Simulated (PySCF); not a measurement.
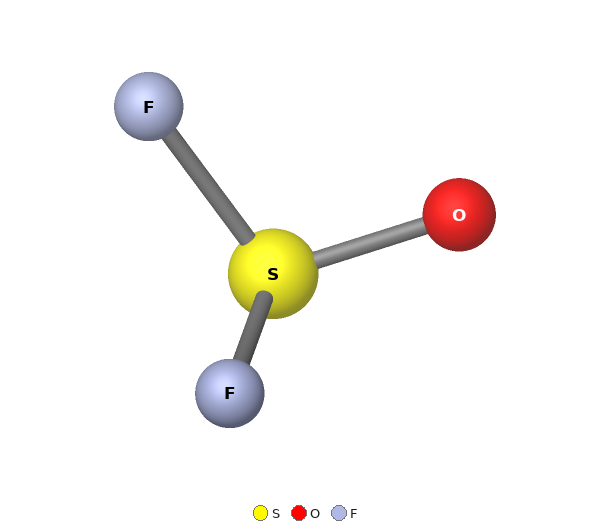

The picture shows a molecular structure as a ball-and-stick model. Every bond is drawn as one stick, whatever its order.

What does the picture show?

The molecule is SOF2. The point group is Cs. Coordination: 1 S trigonal pyramidal.

The parts below concern this one geometry. Atoms keep their numbers from picture to picture. The computed structure is the end point of a PBE0/def2-TZVP optimisation.

### Shape

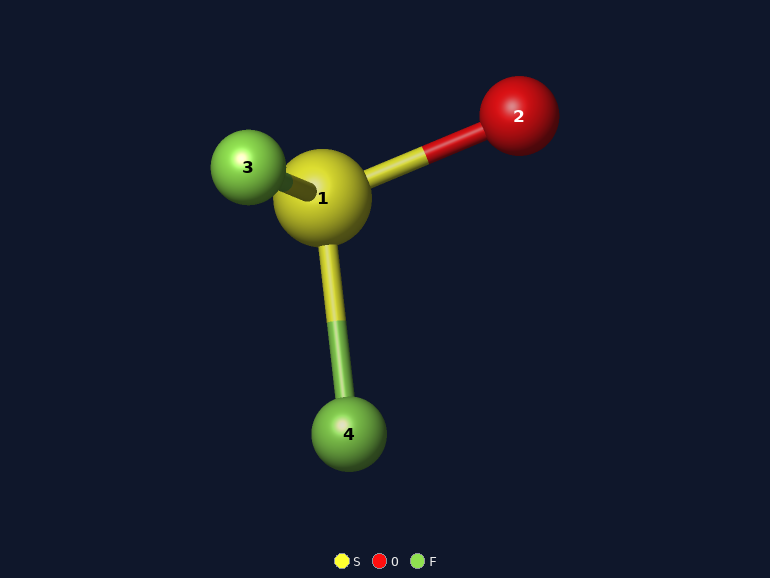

What are the angles O2–S1–F3, F3–S1–F4?

```json
{"angle": "O2–S1–F3", "degrees": "106.5"}
{"angle": "F3–S1–F4", "degrees": "93.0"}
```

### Dipole moment

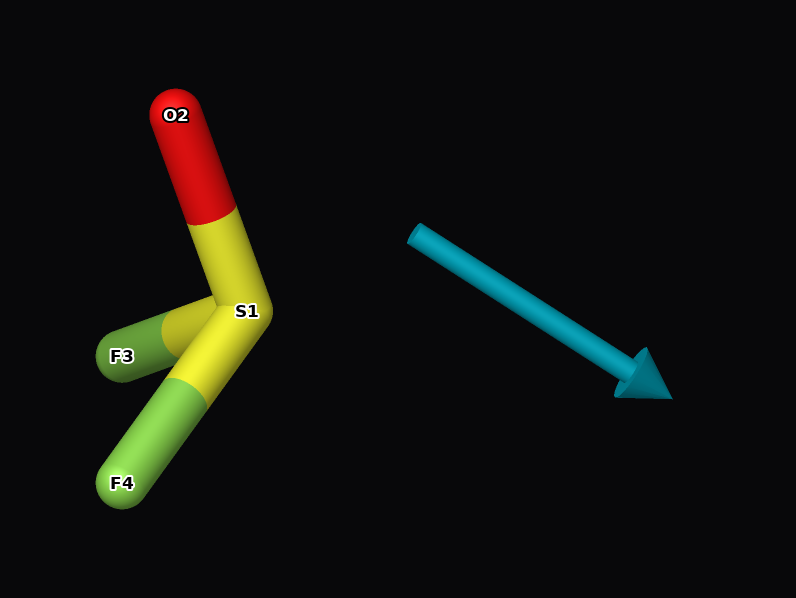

The arrow beside the molecule shows the direction of the dipole moment, from the negative to the positive end (its length means nothing). Properties computed with RKS-based PBE0, S def2-TZVP, O def2-TZVP, F def2-TZVP; non-relativistic; density fitting (PySCF 2.14.0).

> How large is the dipole moment?

1.65 D; it points from the side of O2 to the side of S1 (the outermost atoms at the two ends).

### Vibrations

Harmonic vibrations computed with RKS-based PBE0, S def2-TZVP, O def2-TZVP, F def2-TZVP; non-relativistic; density fitting (PySCF 2.14.0) at a stationary point of the same level.

> List the wavenumbers.

6 modes: 375, 395, 534, 762, 827, 1373 cm⁻¹.

### Charges

The questions are on atomic polar tensor charges. Properties computed with RKS-based PBE0, S def2-TZVP, O def2-TZVP, F def2-TZVP; non-relativistic; density fitting (PySCF 2.14.0).

List the atomic polar tensor charges.

```
atom  value (e)
  S1       1.83
  O2      −0.62
  F3      −0.60
  F4      −0.60
```

Cost: the PySCF run behind this (4 atoms in its input) took 29 s of wall time on 4 threads of Arm Neoverse V1. The host was shared, so the time is rough.
